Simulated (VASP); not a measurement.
## Molecular dynamics of InAu$_{2}$H (part 1 of 4)

InAu$_{2}$H (disordered cell, 4 atoms in the cell), computed with Kohn-Sham DFT of a periodic cell, PBE, VASP PAW PBE potentials, recommended, no spin polarisation (VASP 6.6.1).

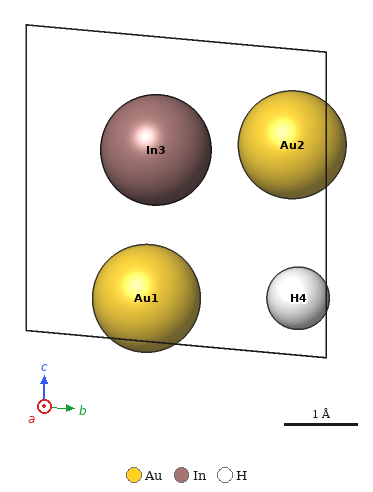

*The starting structure (spheres-only view of the cell of the calculation, along the a axis; atoms are numbered from 1 in the order of the input).*

INCAR
```
SYSTEM = InHAu2
ALGO = Normal ; EDIFF = 1E-5
ENCUT = 520 ; GGA = PE
IBRION = 0 ; ISIF = 2
ISMEAR = 1 ; ISYM = 0
LASPH = .True. ; LCHARG = .False.
LREAL = .False. ; LWAVE = .False.
MDALGO = 2 ; NBANDS = 26
NELM = 100 ; NELMIN = 4
NSW = 20 ; POTIM = 0.5
PREC = Accurate ; RANDOM_SEED = 735120 0 0
SIGMA = 0.15 ; SMASS = 0
TEBEG = 100.0 ; TEEND = 100.0
```

KPOINTS
```
k-points
0
Gamma
  4 4 4
  0 0 0
```

POSCAR
```
InHAu2
1.0
    3.9405580000      0.4320560000      0.2768380000
    0.3179740000      4.2338340000     -0.1556330000
   -0.3198880000     -0.2079110000      4.2222110000
Au In H
2 1 1
Direct
    0.1972680000      0.4010790000      0.1408560000
    0.1336380000      0.8869290000      0.6868710000
    0.6951240000      0.4326810000      0.6293850000
    0.1855930000      0.9065210000      0.1863530000
```

Run on 1 thread of Intel Xeon @ 2.90GHz (Ice Lake), 64 GiB of memory available, shared host.

Command:
```bash
cat potpaw_PBE.64/Au/POTCAR potpaw_PBE.64/In_d/POTCAR potpaw_PBE.64/H/POTCAR > POTCAR
mpirun -np 1 vasp_std > vasp.out
```

OSZICAR
```
N       E                     dE             d eps       ncg     rms          rms(c)
DAV:   1     0.296794929684E+03    0.29679E+03   -0.17425E+04  1874   0.163E+03
DAV:   2     0.951040283785E+01   -0.28728E+03   -0.27073E+03  1904   0.395E+02
DAV:   3    -0.121767398322E+02   -0.21687E+02   -0.21238E+02  2200   0.109E+02
DAV:   4    -0.126914563975E+02   -0.51472E+00   -0.51367E+00  2196   0.161E+01
DAV:   5    -0.127094893584E+02   -0.18033E-01   -0.18032E-01  2622   0.316E+00    0.104E+01
DAV:   6    -0.117561084999E+02    0.95338E+00   -0.29715E+00  2006   0.131E+01    0.695E+00
DAV:   7    -0.117244222875E+02    0.31686E-01   -0.13562E-01  2356   0.353E+00    0.381E+00
DAV:   8    -0.117131880927E+02    0.11234E-01   -0.20798E-02  2624   0.152E+00    0.398E-01
DAV:   9    -0.117127451616E+02    0.44293E-03   -0.25749E-03  2552   0.659E-01    0.199E-01
DAV:  10    -0.117127738198E+02   -0.28658E-04   -0.26618E-04  2450   0.161E-01    0.689E-02
DAV:  11    -0.117127883232E+02   -0.14503E-04   -0.21350E-05  1764   0.440E-02    0.199E-02
DAV:  12    -0.117127913018E+02   -0.29786E-05   -0.38199E-06  1384   0.176E-02
      1 T=   100. E= -.11673981E+02 F= -.11712791E+02 E0= -.11712604E+02  EK= 0.38810E-01 SP= 0.00E+00 SK= 0.00E+00
       N       E                     dE             d eps       ncg     rms          rms(c)
DAV:   1    -0.117129826772E+02   -0.19435E-03   -0.33837E-02  1892   0.849E-01    0.289E-02
DAV:   2    -0.117130063967E+02   -0.23720E-04   -0.40893E-04  2040   0.132E-01    0.137E-02
DAV:   3    -0.117130046575E+02    0.17392E-05   -0.12621E-05  1832   0.204E-02    0.530E-03
DAV:   4    -0.117130046853E+02   -0.27790E-07   -0.11539E-06  1014   0.901E-03
      2 T=   101. E= -.11674016E+02 F= -.11713005E+02 E0= -.11712768E+02  EK= 0.38988E-01 SP= 0.83E-06 SK= 0.14E-08
       N       E                     dE             d eps       ncg     rms          rms(c)
DAV:   1    -0.117133882221E+02   -0.38356E-03   -0.14840E-03  1982   0.189E-01    0.331E-03
DAV:   2    -0.117133911838E+02   -0.29617E-05   -0.29907E-05  1730   0.287E-02    0.228E-03
DAV:   3    -0.117133912495E+02   -0.65700E-07   -0.43398E-07   988   0.533E-03    0.169E-03
DAV:   4    -0.117133912882E+02   -0.38704E-07   -0.16019E-07   976   0.299E-03
      3 T=   102. E= -.11674017E+02 F= -.11713391E+02 E0= -.11713111E+02  EK= 0.39367E-01 SP= 0.70E-05 SK= 0.59E-07
       N       E                     dE             d eps       ncg     rms          rms(c)
DAV:   1    -0.117139468735E+02   -0.55562E-03   -0.14530E-03  1024   0.184E-01    0.245E-03
DAV:   2    -0.117139470094E+02   -0.13586E-06   -0.31421E-06  1100   0.135E-02    0.184E-03
DAV:   3    -0.117139470264E+02   -0.16975E-07   -0.43059E-07   970   0.639E-03    0.109E-03
DAV:   4    -0.117139470142E+02    0.12172E-07   -0.14902E-07   958   0.341E-03
      4 T=   103. E= -.11674017E+02 F= -.11713947E+02 E0= -.11713627E+02  EK= 0.39901E-01 SP= 0.28E-04 SK= 0.50E-06
       N       E                     dE             d eps       ncg     rms          rms(c)
DAV:   1    -0.117146695423E+02   -0.72252E-03   -0.14747E-03   974   0.185E-01    0.710E-04
DAV:   2    -0.117146695995E+02   -0.57165E-07   -0.17762E-06  1156   0.952E-03    0.752E-04
DAV:   3    -0.117146696247E+02   -0.25219E-07   -0.18610E-07   978   0.398E-03    0.665E-04
DAV:   4    -0.117146696266E+02   -0.19436E-08   -0.64144E-08   970   0.227E-03
      5 T=   105. E= -.11674017E+02 F= -.11714670E+02 E0= -.11714317E+02  EK= 0.40574E-01 SP= 0.76E-04 SK= 0.23E-05
       N       E                     dE             d eps       ncg     rms          rms(c)
DAV:   1    -0.117155576959E+02   -0.88807E-03   -0.15132E-03   978   0.187E-01    0.866E-04
DAV:   2    -0.117155577581E+02   -0.62250E-07   -0.16208E-06  1108   0.942E-03    0.547E-04
DAV:   3    -0.117155577718E+02   -0.13651E-07   -0.13872E-07   956   0.333E-03    0.427E-04
DAV:   4    -0.117155577879E+02   -0.16119E-07   -0.42939E-08   948   0.188E-03
      6 T=   107. E= -.11674018E+02 F= -.11715558E+02 E0= -.11715178E+02  EK= 0.41363E-01 SP= 0.17E-03 SK= 0.75E-05
       N       E                     dE             d eps       ncg     rms          rms(c)
DAV:   1    -0.117166113431E+02   -0.10536E-02   -0.15546E-03   952   0.190E-01    0.521E-04
DAV:   2    -0.117166113606E+02   -0.17497E-07   -0.15374E-06  1136   0.860E-03    0.347E-04
DAV:   3    -0.117166113741E+02   -0.13539E-07   -0.10357E-07   958   0.286E-03    0.302E-04
DAV:   4    -0.117166113735E+02    0.63756E-09   -0.28027E-08   950   0.146E-03
      7 T=   109. E= -.11674018E+02 F= -.11716611E+02 E0= -.11716212E+02  EK= 0.42247E-01 SP= 0.33E-03 SK= 0.20E-04
       N       E                     dE             d eps       ncg     rms          rms(c)
DAV:   1    -0.117178310796E+02   -0.12197E-02   -0.16045E-03   956   0.193E-01    0.469E-04
DAV:   2    -0.117178311242E+02   -0.44514E-07   -0.16212E-06  1072   0.854E-03    0.451E-04
DAV:   3    -0.117178311302E+02   -0.60027E-08   -0.10034E-07   966   0.269E-03    0.424E-04
DAV:   4    -0.117178311340E+02   -0.38403E-08   -0.25593E-08   950   0.139E-03
      8 T=   111. E= -.11674019E+02 F= -.11717831E+02 E0= -.11717419E+02  EK= 0.43199E-01 SP= 0.57E-03 SK= 0.44E-04
       N       E                     dE             d eps       ncg     rms          rms(c)
DAV:   1    -0.117192183369E+02   -0.13872E-02   -0.16572E-03   954   0.197E-01    0.746E-04
DAV:   2    -0.117192183470E+02   -0.10160E-07   -0.14765E-06  1076   0.810E-03    0.748E-04
DAV:   3    -0.117192183607E+02   -0.13681E-07   -0.89310E-08   954   0.258E-03    0.669E-04
DAV:   4    -0.117192183551E+02    0.56129E-08   -0.24961E-08   938   0.151E-03
      9 T=   114. E= -.11674020E+02 F= -.11719218E+02 E0= -.11718803E+02  EK= 0.44189E-01 SP= 0.92E-03 SK= 0.89E-04
       N       E                     dE             d eps       ncg     rms          rms(c)
DAV:   1    -0.117207743765E+02   -0.15560E-02   -0.17104E-03   950   0.200E-01    0.127E-03
DAV:   2    -0.117207744161E+02   -0.39631E-07   -0.13330E-06  1082   0.808E-03    0.551E-04
DAV:   3    -0.117207744253E+02   -0.91613E-08   -0.62949E-08   958   0.209E-03    0.347E-04
DAV:   4    -0.117207744400E+02   -0.14665E-07   -0.15694E-08   948   0.129E-03
     10 T=   117. E= -.11674021E+02 F= -.11720774E+02 E0= -.11720365E+02  EK= 0.45184E-01 SP= 0.14E-02 SK= 0.16E-03
       N       E                     dE             d eps       ncg     rms          rms(c)
DAV:   1    -0.117224992975E+02   -0.17249E-02   -0.17680E-03   948   0.204E-01    0.493E-04
DAV:   2    -0.117224992231E+02    0.74400E-07   -0.10194E-06  1064   0.732E-03    0.278E-04
DAV:   3    -0.117224992289E+02   -0.57571E-08   -0.54067E-08   952   0.198E-03    0.237E-04
DAV:   4    -0.117224992265E+02    0.23851E-08   -0.12879E-08   942   0.112E-03
     11 T=   119. E= -.11674022E+02 F= -.11722499E+02 E0= -.11722104E+02  EK= 0.46149E-01 SP= 0.21E-02 SK= 0.28E-03
       N       E                     dE             d eps       ncg     rms          rms(c)
DAV:   1    -0.117243904671E+02   -0.18912E-02   -0.18227E-03   948   0.208E-01    0.311E-04
DAV:   2    -0.117243904207E+02    0.46457E-07   -0.10333E-06  1072   0.679E-03    0.415E-04
DAV:   3    -0.117243904232E+02   -0.24784E-08   -0.39188E-08   942   0.157E-03    0.363E-04
DAV:   4    -0.117243904280E+02   -0.48017E-08   -0.83772E-09   940   0.855E-04
     12 T=   121. E= -.11674023E+02 F= -.11724390E+02 E0= -.11724019E+02  EK= 0.47046E-01 SP= 0.29E-02 SK= 0.44E-03
       N       E                     dE             d eps       ncg     rms          rms(c)
DAV:   1    -0.117264436213E+02   -0.20532E-02   -0.18751E-03   950   0.212E-01    0.507E-04
DAV:   2    -0.117264435659E+02    0.55326E-07   -0.10637E-06  1092   0.700E-03    0.279E-04
DAV:   3    -0.117264435754E+02   -0.94569E-08   -0.38384E-08   952   0.163E-03    0.225E-04
DAV:   4    -0.117264435740E+02    0.14466E-08   -0.76936E-09   942   0.798E-04
     13 T=   123. E= -.11674025E+02 F= -.11726444E+02 E0= -.11726105E+02  EK= 0.47837E-01 SP= 0.39E-02 SK= 0.68E-03
       N       E                     dE             d eps       ncg     rms          rms(c)
DAV:   1    -0.117286517010E+02   -0.22081E-02   -0.19228E-03   944   0.215E-01    0.455E-04
DAV:   2    -0.117286516485E+02    0.52577E-07   -0.10561E-06  1076   0.709E-03    0.220E-04
DAV:   3    -0.117286516484E+02    0.11050E-09   -0.37975E-08   946   0.163E-03    0.219E-04
DAV:   4    -0.117286516494E+02   -0.10214E-08   -0.81398E-09   936   0.808E-04
     14 T=   125. E= -.11674026E+02 F= -.11728652E+02 E0= -.11728354E+02  EK= 0.48486E-01 SP= 0.52E-02 SK= 0.98E-03
       N       E                     dE             d eps       ncg     rms          rms(c)
DAV:   1    -0.117310037475E+02   -0.23521E-02   -0.19633E-03   944   0.218E-01    0.722E-04
DAV:   2    -0.117310036683E+02    0.79205E-07   -0.11695E-06  1066   0.740E-03    0.593E-04
DAV:   3    -0.117310036765E+02   -0.81995E-08   -0.34275E-08   956   0.150E-03    0.500E-04
DAV:   4    -0.117310036734E+02    0.30991E-08   -0.91647E-09   938   0.100E-03
     15 T=   126. E= -.11674027E+02 F= -.11731004E+02 E0= -.11730755E+02  EK= 0.48958E-01 SP= 0.67E-02 SK= 0.14E-02
       N       E                     dE             d eps       ncg     rms          rms(c)
DAV:   1    -0.117334847742E+02   -0.24811E-02   -0.19965E-03   952   0.221E-01    0.108E-03
DAV:   2    -0.117334847243E+02    0.49872E-07   -0.12863E-06  1074   0.779E-03    0.519E-04
DAV:   3    -0.117334847268E+02   -0.25029E-08   -0.38867E-08   952   0.169E-03    0.338E-04
DAV:   4    -0.117334847349E+02   -0.80727E-08   -0.89005E-09   936   0.101E-03
     16 T=   127. E= -.11674028E+02 F= -.11733485E+02 E0= -.11733291E+02  EK= 0.49227E-01 SP= 0.84E-02 SK= 0.18E-02
       N       E                     dE             d eps       ncg     rms          rms(c)
DAV:   1    -0.117360754613E+02   -0.25907E-02   -0.20183E-03   938   0.224E-01    0.444E-04
DAV:   2    -0.117360753435E+02    0.11789E-06   -0.12063E-06  1052   0.772E-03    0.269E-04
DAV:   3    -0.117360753499E+02   -0.64229E-08   -0.40374E-08   950   0.170E-03    0.238E-04
DAV:   4    -0.117360753483E+02    0.16194E-08   -0.90485E-09   936   0.919E-04
     17 T=   127. E= -.11674029E+02 F= -.11736075E+02 E0= -.11735941E+02  EK= 0.49270E-01 SP= 0.10E-01 SK= 0.24E-02
       N       E                     dE             d eps       ncg     rms          rms(c)
DAV:   1    -0.117387514918E+02   -0.26761E-02   -0.20294E-03   972   0.226E-01    0.315E-04
DAV:   2    -0.117387513920E+02    0.99815E-07   -0.13816E-06  1058   0.793E-03    0.555E-04
DAV:   3    -0.117387513960E+02   -0.40168E-08   -0.37638E-08   946   0.154E-03    0.597E-04
DAV:   4    -0.117387513929E+02    0.30523E-08   -0.65125E-09   938   0.677E-04
     18 T=   127. E= -.11674029E+02 F= -.11738751E+02 E0= -.11738680E+02  EK= 0.49075E-01 SP= 0.13E-01 SK= 0.30E-02
       N       E                     dE             d eps       ncg     rms          rms(c)
DAV:   1    -0.117414880628E+02   -0.27367E-02   -0.20288E-03   966   0.227E-01    0.997E-04
DAV:   2    -0.117414879699E+02    0.92924E-07   -0.14313E-06  1062   0.813E-03    0.949E-04
DAV:   3    -0.117414879752E+02   -0.52951E-08   -0.42131E-08   948   0.164E-03    0.939E-04
DAV:   4    -0.117414879706E+02    0.46102E-08   -0.88987E-09   936   0.878E-04
     19 T=   125. E= -.11674031E+02 F= -.11741488E+02 E0= -.11741482E+02  EK= 0.48636E-01 SP= 0.15E-01 SK= 0.36E-02
       N       E                     dE             d eps       ncg     rms          rms(c)
DAV:   1    -0.117442476120E+02   -0.27596E-02   -0.20181E-03   940   0.228E-01    0.137E-03
DAV:   2    -0.117442475407E+02    0.71235E-07   -0.14711E-06  1064   0.926E-03    0.863E-04
DAV:   3    -0.117442475733E+02   -0.32552E-07   -0.44869E-08   948   0.164E-03    0.413E-04
DAV:   4    -0.117442475808E+02   -0.74883E-08   -0.89070E-09   936   0.840E-04
     20 T=   124. E= -.11674029E+02 F= -.11744248E+02 E0= -.11744307E+02  EK= 0.47956E-01 SP= 0.18E-01 SK= 0.43E-02
```

Parts of OUTCAR
```
SYSTEM = InHAu2
   EDIFF = 1E-5
   ENCUT = 520
   GGA = PE
   IBRION = 0
   ISIF = 2
   ISMEAR = 1
   ISYM = 0
   LASPH = .True.
   LREAL = .False.
   NELM = 100
   NELMIN = 4
   NSW = 20
   POTIM = 0.5
   PREC = Accurate
   TEBEG = 100.0

 ion  position               nearest neighbor table
   1  0.197  0.401  0.141-   4 2.13   4 2.14   2 2.82   3 2.86   3 2.87   2 2.92   3 2.93   2 2.94
                             3 2.98   2 3.37
   2  0.134  0.887  0.687-   4 2.12   4 2.14   3 2.67   3 2.67   3 2.82   1 2.82   1 2.92   1 2.94
                             1 3.37   3 3.52
   3  0.695  0.433  0.629-   2 2.67   2 2.67   2 2.82   1 2.86   1 2.87   1 2.93   1 2.98   2 3.52

   4  0.186  0.907  0.186-   2 2.12   1 2.13   1 2.14   2 2.14

IMPORTANT INFORMATION: All symmetrisations will be switched off!
NOSYMM: (Re-)initialisation of all symmetry stuff for point group C_1.

----------------------------------------------------------------------------------------

                                     Primitive cell

  volume of cell :      70.1125

  direct lattice vectors                    reciprocal lattice vectors
     3.940558000  0.432056000  0.276838000     0.254501990 -0.018438471  0.018373921
     0.317974000  4.233834000 -0.155633000    -0.026839551  0.238565353  0.009714036
    -0.319888000 -0.207911000  4.222211000    -0.017676270  0.010002606  0.235996075

  length of vectors
     3.973828005  4.248609118  4.239412818     0.255829711  0.240266835  0.236868424

  position of ions in fractional coordinates (direct lattice)
     0.197268000  0.401079000  0.140856000
     0.133638000  0.886929000  0.686871000
     0.695124000  0.432681000  0.629385000
     0.185593000  0.906521000  0.186353000

  ion indices of the primitive-cell ions
   primitive index   ion index
                 1           1
                 2           2
                 3           3
                 4           4

----------------------------------------------------------------------------------------

 KPOINTS: k-points

Automatic generation of k-mesh.
 Grid dimensions read from file:
 generate k-points for:    4    4    4

 Generating k-lattice:

  Cartesian coordinates                     Fractional coordinates (reciprocal lattice)
     0.063625497 -0.004609618  0.004593480     0.250000000 -0.000000000  0.000000000
    -0.006709888  0.059641338  0.002428509     0.000000000  0.250000000  0.000000000
    -0.004419068  0.002500651  0.058999019     0.000000000 -0.000000000  0.250000000

  Length of vectors
     0.063957428  0.060066709  0.059217106

  Shift w.r.t. Gamma in fractional coordinates (k-lattice)
     0.000000000  0.000000000  0.000000000

 Subroutine IBZKPT returns following result:
 ===========================================

 Found     36 irreducible k-points:

 Following reciprocal coordinates:
            Coordinates               Weight
  0.000000  0.000000  0.000000      1.000000
  0.250000 -0.000000  0.000000      2.000000
  0.500000 -0.000000  0.000000      1.000000
  0.000000  0.250000  0.000000      2.000000
  0.250000  0.250000  0.000000      2.000000
  0.500000  0.250000 -0.000000      2.000000
 -0.250000  0.250000  0.000000      2.000000
  0.000000  0.500000  0.000000      1.000000
  0.250000  0.500000  0.000000      2.000000
  0.500000  0.500000  0.000000      1.000000
  0.000000 -0.000000  0.250000      2.000000
  0.250000 -0.000000  0.250000      2.000000
  0.500000 -0.000000  0.250000      2.000000
 -0.250000  0.000000  0.250000      2.000000
  0.000000  0.250000  0.250000      2.000000
  0.250000  0.250000  0.250000      2.000000
  0.500000  0.250000  0.250000      2.000000
 -0.250000  0.250000  0.250000      2.000000
  0.000000  0.500000  0.250000      2.000000
  0.250000  0.500000  0.250000      2.000000
  0.500000  0.500000  0.250000      2.000000
 -0.250000  0.500000  0.250000      2.000000
 -0.000000 -0.250000  0.250000      2.000000
  0.250000 -0.250000  0.250000      2.000000
 [... further k-points ...]
```

The PBE dynamics run behind this (4 atoms in its input) took 4.1 min of wall time on one MPI rank of Intel Xeon Platinum 8375C (Ice Lake). The machine was shared, so the time is rough.
